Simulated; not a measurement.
# Run report: GaCl$_{2}$O, frequency calculation

The run: frequency calculation of GaCl$_{2}$O, multiplicity 2. Method and program: B3LYP/6-31G*, UKS.

The geometry was optimised with B3LYP/6-31G*. Figures and captions count atoms from 1; the log counts them from 0 in places.

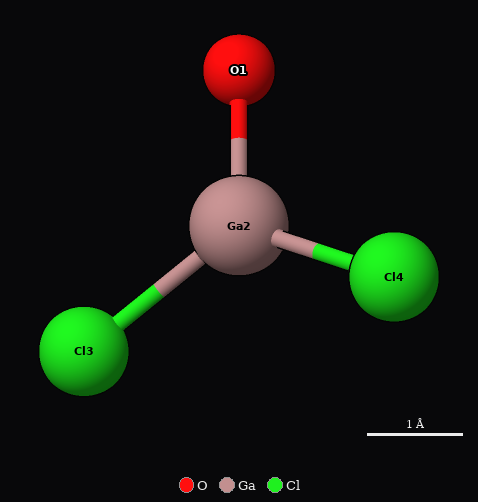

Figure 1. The structure as given in the input (ball-and-stick view, seen at a tilt; atoms are numbered from 1 in the order of the input). Sticks mark near contacts. Bond lengths as drawn: Cl–Ga 2.14 Å and Ga–O 1.81 Å.

Input file
```yaml
crystal:
  periodic: [false, false, false]
  atoms:
    - {symbol: O, position_ang: [0.755201, 1.068766, 1.328101]}
    - {symbol: Ga, position_ang: [0.038881, 0.021367, 0.039810]}
    - {symbol: Cl, position_ang: [0.766093, -1.976101, -0.186489]}
    - {symbol: Cl, position_ang: [-1.504476, 0.825468, -1.201721]}
basis:
  gaussian:
    orbitals: "6-31G*"
total_charge: 0
magnetization:
  spin_polarized: true
  initial_magnetization: 1
hamiltonian:
  xc: {name: B3LYP}
phonons:
  temperatures: {t_min: 298.15, t_max: 298.15, t_step: 1}
```

Run as:
```bash
dft run input.yaml --threads 1 --pin off --max-ram 3480MiB --events-out events.jsonl --progress --plain --runs-dir runs
```

What the program printed
```
Functional definition: B3LYP
  name "B3LYP"
  parameter a0 = 0.2
  parameter ax = 0.72
  parameter ac = 0.81
  exchange = (1 - a0 - ax)*slater_x + ax*b88_x + a0*exact_x
  correlation = (1 - ac)*vwn_rpa_c + ac*lyp_c
860 factors; integrals over basis functions are off by at most 2.6e-4 eV
mean field evaluation 1: about -79449.1497 eV, gradient 5.3e1 eV
mean field evaluation 2: about -79238.9491 eV, gradient 1.4e2 eV
mean field evaluation 4: about -79457.7913 eV, gradient 3.8e1 eV
mean field evaluation 8: about -79465.1587 eV, gradient 1.2e0 eV
mean field evaluation 16: about -79465.1777 eV, gradient 2.9e-4 eV
mean field -79465.17769976 eV, -2920.2914170341 hartree, gradient 3.7e-6 eV, S^2 0.754375; 1 other end points of the search recorded, 0 dependent functions left out
the calculation of the forces begins
reference -79465.17795464 eV, -2920.2914264010 hartree; 37, 36 occupied and 51, 52 virtual orbitals, 860 factors
these checks for a lower state are left out or cut short: stability, starts, cluster_reference, orbital_swaps, neighbouring_geometries, increment
860 factors; integrals over basis functions are off by at most 2.6e-4 eV
mean field evaluation 32: about -79465.1777 eV, gradient 5.0e-2 eV
mean field -79465.17767416 eV, -2920.2914160932 hartree, gradient 1.4e-6 eV, S^2 0.754386; 0 other end points of the search recorded, 0 dependent functions left out
the calculation of the forces begins
reference -79465.17792904 eV, -2920.2914254601 hartree; 37, 36 occupied and 51, 52 virtual orbitals, 860 factors
these checks for a lower state are left out or cut short: stability, starts, cluster_reference, orbital_swaps, neighbouring_geometries, increment
860 factors; integrals over basis functions are off by at most 2.6e-4 eV
mean field -79465.17767799 eV, -2920.2914162341 hartree, gradient 1.3e-6 eV, S^2 0.754364; 0 other end points of the search recorded, 0 dependent functions left out
the calculation of the forces begins
reference -79465.17793288 eV, -2920.2914256010 hartree; 37, 36 occupied and 51, 52 virtual orbitals, 860 factors
these checks for a lower state are left out or cut short: stability, starts, cluster_reference, orbital_swaps, neighbouring_geometries, increment
860 factors; integrals over basis functions are off by at most 2.6e-4 eV
mean field -79465.17764615 eV, -2920.2914150641 hartree, gradient 1.1e-6 eV, S^2 0.754366; 0 other end points of the search recorded, 0 dependent functions left out
the calculation of the forces begins
reference -79465.17790104 eV, -2920.2914244312 hartree; 37, 36 occupied and 51, 52 virtual orbitals, 860 factors
these checks for a lower state are left out or cut short: stability, starts, cluster_reference, orbital_swaps, neighbouring_geometries, increment
860 factors; integrals over basis functions are off by at most 2.6e-4 eV
mean field -79465.17763807 eV, -2920.2914147669 hartree, gradient 1.6e-6 eV, S^2 0.754384; 0 other end points of the search recorded, 0 dependent functions left out
the calculation of the forces begins
reference -79465.17789295 eV, -2920.2914241336 hartree; 37, 36 occupied and 51, 52 virtual orbitals, 860 factors
these checks for a lower state are left out or cut short: stability, starts, cluster_reference, orbital_swaps, neighbouring_geometries, increment
860 factors; integrals over basis functions are off by at most 2.6e-4 eV
mean field -79465.17769492 eV, -2920.2914168563 hartree, gradient 2.5e-6 eV, S^2 0.754376; 0 other end points of the search recorded, 0 dependent functions left out
the calculation of the forces begins
reference -79465.17794982 eV, -2920.2914262236 hartree; 37, 36 occupied and 51, 52 virtual orbitals, 860 factors
these checks for a lower state are left out or cut short: stability, starts, cluster_reference, orbital_swaps, neighbouring_geometries, increment
860 factors; integrals over basis functions are off by at most 2.6e-4 eV
mean field evaluation 64: about -79465.1777 eV, gradient 9.1e-6 eV
mean field -79465.17769761 eV, -2920.2914169552 hartree, gradient 2.2e-6 eV, S^2 0.754374; 0 other end points of the search recorded, 0 dependent functions left out
the calculation of the forces begins
reference -79465.17795249 eV, -2920.2914263217 hartree; 37, 36 occupied and 51, 52 virtual orbitals, 860 factors
these checks for a lower state are left out or cut short: stability, starts, cluster_reference, orbital_swaps, neighbouring_geometries, increment
860 factors; integrals over basis functions are off by at most 2.6e-4 eV
mean field -79465.17767580 eV, -2920.2914161536 hartree, gradient 2.5e-6 eV, S^2 0.754378; 0 other end points of the search recorded, 0 dependent functions left out
the calculation of the forces begins
reference -79465.17793070 eV, -2920.2914255211 hartree; 37, 36 occupied and 51, 52 virtual orbitals, 860 factors
these checks for a lower state are left out or cut short: stability, starts, cluster_reference, orbital_swaps, neighbouring_geometries, increment
860 factors; integrals over basis functions are off by at most 2.6e-4 eV
mean field -79465.17767405 eV, -2920.2914160895 hartree, gradient 2.7e-6 eV, S^2 0.754373; 0 other end points of the search recorded, 0 dependent functions left out
the calculation of the forces begins
reference -79465.17792893 eV, -2920.2914254559 hartree; 37, 36 occupied and 51, 52 virtual orbitals, 860 factors
Total energy: -79465.17795464 eV, -2920.2914264010 hartree
Atom 0 at     0.755201     1.068766     1.328101 Å, force    -0.000530    -0.000775    -0.000954 eV/Å
Atom 1 at     0.038881     0.021367     0.039810 Å, force     0.001040     0.001520     0.001870 eV/Å
Atom 2 at     0.766093    -1.976101    -0.186489 Å, force    -0.000282    -0.000339    -0.000470 eV/Å
Atom 3 at    -1.504476     0.825468    -1.201721 Å, force    -0.000228    -0.000406    -0.000446 eV/Å
Dipole moment:    -0.027442    -0.040126    -0.049355 e Å
Vibrations: 120.13 142.24 150.22 383.86 452.00 672.18 cm⁻¹, zero-point energy 0.119064 eV
```

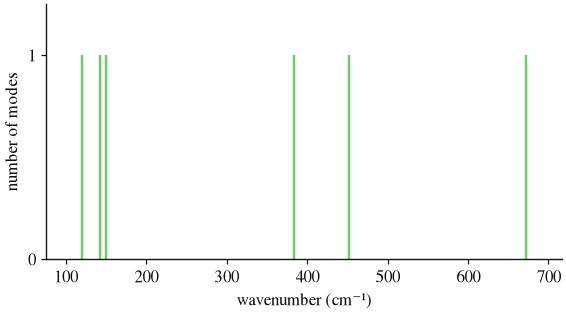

Figure 2. Harmonic vibrational wavenumbers from the force constants; neighbouring modes closer than 3 cm⁻¹ are counted in one stick. 6 modes from 120 to 672 cm⁻¹, none imaginary.

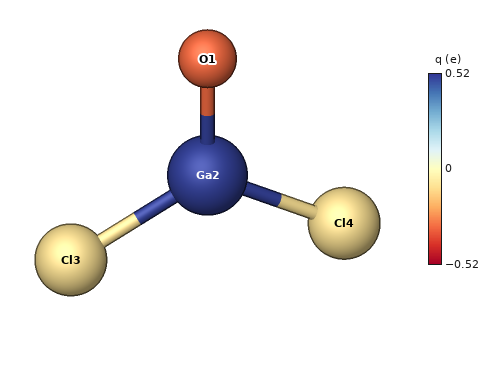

Figure 3. Mulliken charges, as the colour of each atom (ball-and-stick view, seen at a tilt; atoms are numbered from 1 in the order of the input; Mulliken charges depend strongly on the basis). By element: O −0.31, Ga +0.50 and Cl −0.09 e.

Summary

```csv
quantity,value
outcome,converged
total energy,−2920.291426 hartree
basis functions,88
largest force,0.003 eV/Å
⟨S²⟩,0.754
zero-point energy,0.004376 hartree
dipole moment,0.33 D
"wavenumbers, lowest and highest",120 and 672 cm⁻¹
hardware,"1 thread of Arm Neoverse V2, 24 GiB of memory available, shared host"
wall time,38 s
peak memory,0.3 GiB
```
